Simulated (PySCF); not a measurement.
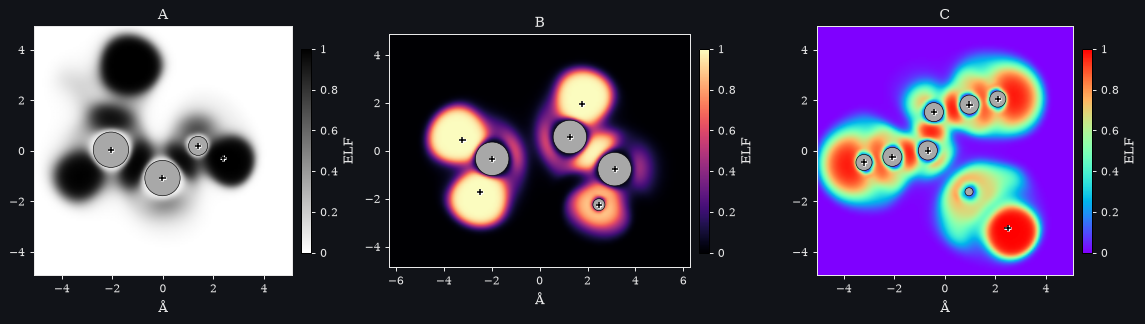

The ELF of 3 systems, each on a plane through atoms (crosses mark nuclei in the plane; grey discs cover the cores).

Level of theory: PySCF, PBE0/pcSseg-1, SCF density, gas phase, non-relativistic.

System 1: CH9ClSi3 (SMILES C[SiH2][SiH2][SiH2]Cl), the plane of atoms Si2, C1 and H7. Geometry: GFN2-xTB.

```xyz
14

C    -1.8230    0.6603    0.7137
Si   -1.4030   -0.7682   -0.4673
Si    0.8122   -0.5640   -1.1519
Si    2.2558    0.4315    0.3670
Cl    1.8373   -0.2966    2.2265
H    -1.1812    0.6420    1.5903
H    -2.8503    0.6014    1.0607
H    -1.6950    1.6266    0.2326
H    -1.6629   -2.0301    0.2401
H    -2.3581   -0.7300   -1.5855
H     1.3544   -1.8796   -1.5327
H     0.9240    0.2178   -2.3962
H     2.0973    1.8832    0.4905
H     3.6918    0.2053    0.1901
```

System 2: C7H8N2Si, the plane of atoms C4, C7 and C8. Geometry: GFN2-xTB.

| atom | x (Å) | y (Å) | z (Å) |
| --- | --- | --- | --- |
| C | 2.6296 | 0.8833 | -0.2981 |
| C | 1.4674 | 0.2577 | -0.2192 |
| C | 0.5258 | 0.1962 | 0.9639 |
| C | -0.6294 | -0.6133 | 0.3181 |
| C | -0.8443 | -1.8635 | 0.9673 |
| N | -1.0004 | -2.8836 | 1.4662 |
| C | -1.9605 | 0.1519 | 0.2482 |
| C | -1.7943 | 1.4136 | -0.4236 |
| N | -1.6400 | 2.4164 | -0.9510 |
| Si | 0.3711 | -0.7739 | -1.3594 |
| H | 3.0368 | 1.4385 | 0.5340 |
| H | 3.2215 | 0.8692 | -1.1976 |
| H | 0.9700 | -0.3182 | 1.8189 |
| H | 0.2054 | 1.1864 | 1.2927 |
| H | -2.3442 | 0.3455 | 1.2574 |
| H | -2.7070 | -0.4384 | -0.2932 |
| H | -0.3022 | -0.1214 | -2.4766 |
| H | 0.7858 | -2.1401 | -1.6596 |

System 3: C2H13FSi5, the plane of atoms Si7, Si6 and H19. Geometry: GFN2-xTB.

```yaml
atoms:
  - { symbol: C, position_ang: [3.3693, 0.3263, -0.0390] }
  - { symbol: C, position_ang: [2.0376, 0.7187, -0.6636] }
  - { symbol: Si, position_ang: [0.5448, 0.3647, 0.4808] }
  - { symbol: Si, position_ang: [0.2553, -1.9431, 0.9116] }
  - { symbol: Si, position_ang: [-1.7147, -1.9321, -0.3772] }
  - { symbol: Si, position_ang: [-1.5248, 0.4174, -0.7097] }
  - { symbol: Si, position_ang: [-3.2355, 1.7294, 0.0937] }
  - { symbol: F, position_ang: [-3.2887, 1.2880, 1.6548] }
  - { symbol: H, position_ang: [4.1975, 0.5309, -0.7167] }
  - { symbol: H, position_ang: [3.3809, -0.7356, 0.2006] }
  - { symbol: H, position_ang: [3.5399, 0.8831, 0.8803] }
  - { symbol: H, position_ang: [1.9065, 0.1692, -1.5977] }
  - { symbol: H, position_ang: [2.0666, 1.7765, -0.9304] }
  - { symbol: H, position_ang: [0.7277, 1.2839, 1.6228] }
  - { symbol: H, position_ang: [1.3286, -2.8453, 0.4648] }
  - { symbol: H, position_ang: [0.0843, -2.3164, 2.3212] }
  - { symbol: H, position_ang: [-2.9413, -2.3762, 0.2981] }
  - { symbol: H, position_ang: [-1.6969, -2.7664, -1.5878] }
  - { symbol: H, position_ang: [-1.3750, 0.8025, -2.1347] }
  - { symbol: H, position_ang: [-3.0705, 3.1785, 0.1826] }
  - { symbol: H, position_ang: [-4.6005, 1.4629, -0.3549] }
```

Q: Which map belongs to which system?

A: Panel A is system 1, CH9ClSi3: the plane holds C, Si and H. C–Si (1.90 Å): the ELF peaks at about 0.95 between the atoms (a shared electron pair). Panel B is system 3, C2H13FSi5: the plane holds Si, F and H. Si–F (1.62 Å): the ELF peaks at about 0.85 in the valence shell of F, 0.6 Å from its nucleus, and is about 0.50 at the midpoint. Panel C is system 2, C7H8N2Si: the plane holds C, N and H. C–N (1.14 Å): the ELF peaks at about 0.85 between the atoms (a short, multiple covalent bond).

Timing: 3 timed runs behind this (PBE0/pcSseg-1 NMR shielding; inputs of 14 to 21 atoms) took 45 s to 2.1 min of wall time each, on one thread of Arm Neoverse N1. The hosts were shared with other jobs, which can slow a run.
